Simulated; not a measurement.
# Zn2SiN: what a guessed cell relaxes into

Aim: relax a trial structure of Zn2SiN and see where it ends.

Method: DFT PBE, scalar-relativistic, plane waves, PAW.

1 further run of the same task is left out (it didn't finish).

### 1 The starting structure

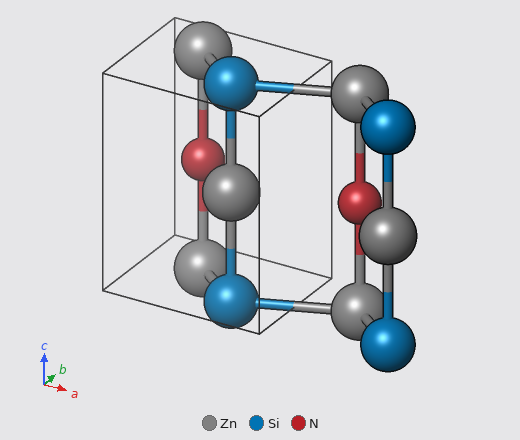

Start, viewed slightly off an axis; zinc grey, silicon blue, nitrogen red. 2×1×1 cells are drawn. Atoms on the faces are drawn again on the opposite ones.

Coordinates:

```cif
data_structure
_symmetry_space_group_name_H-M 'P-6m2'
_symmetry_Int_Tables_number 187
_cell_length_a 4.2746
_cell_length_b 4.2746
_cell_length_c 4.0974
_cell_angle_alpha 90.000
_cell_angle_beta 90.000
_cell_angle_gamma 120.000
_cell_volume 64.84
loop_
_atom_site_label
_atom_site_type_symbol
_atom_site_symmetry_multiplicity
_atom_site_Wyckoff_symbol
_atom_site_fract_x
_atom_site_fract_y
_atom_site_fract_z
_atom_site_occupancy
Zn1 Zn 1 f 0.66667 0.33333 0.50000 1
Zn2 Zn 1 c 0.33333 0.66667 0.00000 1
Si1 Si 1 e 0.66667 0.33333 0.00000 1
N1 N 1 d 0.33333 0.66667 0.50000 1
```

The cell is invented: random cell by space group and Wyckoff sites (P-6m2, No. 187). Its size is a rough estimate.

### 2 Probe: one point on a coarse mesh

Input file input.yaml:

```yaml
crystal:
  lattice:
    - [4.27460167, 0.0, 0.0]
    - [-2.13730084, 3.70191364, 0.0]
    - [0.0, 0.0, 4.09741613]
  atoms:
    - { symbol: Zn, position: [0.66666667, 0.33333333, 0.5] }
    - { symbol: Zn, position: [0.33333333, 0.66666667, 0.0] }
    - { symbol: Si, position: [0.66666667, 0.33333333, 0.0] }
    - { symbol: "N", position: [0.33333333, 0.66666667, 0.5] }
basis:
  ecutwfc: 420
kpoints:
  mp_grid: { grid: [6, 6, 4] }
hamiltonian:
  xc: pbe
scf:
  occupations: { method: gaussian, width: 0.1 }
  lower_state_search: "off"
output:
  forces: true
  stress: true
  eigenvalues: true
```

Command:

```console
$ dft run input.yaml --threads 1 --pin off --max-ram 2560MiB --backend cpu --events-out ev --progress --plain --runs-dir out
```

What it wrote (excerpt; [...] marks lines left out):

```text
Warning: RAYON_NUM_THREADS=1 ignored (pool sized by the plan → 1); use --threads N
[...]
Pseudopotentials: kind: paw
Pseudopotential: Zn, paw, valence charge 12, recommended cutoff 420 eV (normal), Zn.paw
Pseudopotential: Si, paw, valence charge 4, recommended cutoff 420 eV (normal), Si.paw
Pseudopotential: N, paw, valence charge 5, recommended cutoff 420 eV (normal), N.paw
Functional definition: PBE
[...]
Crystal: 4 atoms, lattice volume = 64.838 Å³
Basis set: ecut = 420 eV, 1243 PW (Γ), exchange–correlation on 60×60×60 points (8 copies of the dense FFT grid, shifted against one another)
Bands: 21, of which v1, the nominal top of the filled ones, is band 17 counted from 1 (16 counted from 0)
Symmetry: 12 space group operations
[...]
Entropy (-TS):   -0.007260 eV (-1.815 meV/atom)
Fermi energy:    7.116367 eV
[...]
--- Forces (eV/Å), atoms counted from 1 ---
  atom   1  Zn     0.00000000     0.00000000     0.00000000
  atom   2  Zn    -0.00000000    -0.00000000     0.00000000
  atom   3  Si     0.00000000     0.00000000     0.00000000
  atom   4  N      0.00000000     0.00000000     0.00000000
[...]
--- Stress (GPa, compression-positive) ---
        0.918195      -0.000000      -0.000000
        0.000000       0.918195      -0.000000
       -0.000000      -0.000000      40.441681
  P = ⅓ Tr σ = 14.0927 GPa (140.927 kbar)
--- Band table (eV; the first three rows and the last of 21) ---
  k-point 0: bands = ["-7.1150", "-3.1144", "-0.5073", "-0.5073", "-0.3531", "-0.3531", "-0.2707", "-0.1930", "-0.1930", "0.0878", "0.0878", "1.7620", "2.8509", "4.6385", "4.6385", "6.9370", "7.4826", "7.9754", "7.9754", "11.9899", "11.9899"]
[...]
```

Run time: 13 s. Hardware: 1 thread of Intel Xeon at 2.50GHz (Skylake/Cascade Lake), shared host; peak memory 0.37 GiB.

From the probe: pressure 14.1 GPa, largest force 0.00 eV/Å, gap on this mesh none (metal). A cheap, loose relaxation comes first.

### 3 Spin check on a coarse mesh

Edit input.yaml of step 2 so:

```diff
@@ -9,3 +9,3 @@
     - { symbol: Si, position: [0.66666667, 0.33333333, 0.0] }
-    - { symbol: "N", position: [0.33333333, 0.66666667, 0.5] }
+    - { symbol: "N", position: [0.33333333, 0.66666667, 0.5], spin: 1.0 }
 basis:
@@ -23 +23,4 @@
   eigenvalues: true
+  populations: true
+magnetization:
+  spin_polarized: true
```

Command:

```console
$ dft run input.yaml --threads 1 --pin off --max-ram 2560MiB --backend cpu --events-out ev --progress --plain --runs-dir out
```

What it wrote (excerpt; [...] marks lines left out):

```text
[...]
SCF converged after 21 iterations
Magnetization: 0.0000 μB (16.5000 up, 16.5000 down)
Absolute magnetization: 0.0000 μB (∫|ρ↑−ρ↓|, with the PAW one-centre terms)
Spin contamination: 0.0000 ħ² per cell (⟨S²⟩ above its minimum at these occupations)
[...]
  k-point 0 ↑: bands = ["-7.1151", "-3.1144", "-0.5074", "-0.5074", "-0.3532", "-0.3532", "-0.2708", "-0.1930", "-0.1930", "0.0876", "0.0876", "1.7620", "2.8509", "4.6385", "4.6385", "6.9370", "7.4826", "7.9754", "7.9754", "11.9899", "11.9899"]
[...]
--- Löwdin populations: 4 sites ---
  site symbol       q [e]    m [muB]
     0     Zn     10.6121     0.0000
     1     Zn     10.6099    -0.0000
     2     Si      5.2473     0.0000
     3      N      6.1584     0.0000
  spilling = 0.011282 (of n_electrons = 33.000000)
```

Wall time 37 s (1 thread of Intel Xeon at 2.50GHz (Skylake/Cascade Lake), shared host); peak memory 0.4 GiB.

Per atom:

| atom | Löwdin electrons |
| --- | --- |
| Zn1 | 10.61 |
| Zn2 | 10.61 |
| Si3 | 5.25 |
| N4 | 6.16 |

The Löwdin counts miss 0.37 of the 33 electrons, which the atomic orbitals do not span, so they are no charges.

The same cell is solved with trial moments on N. The largest site moment that stays is 0.00 μB and the cell's total 0.00 μB. The workflow keeps spin only above 0.25 μB on a site, so the next run goes without spin.

[end of part 1 of 3]
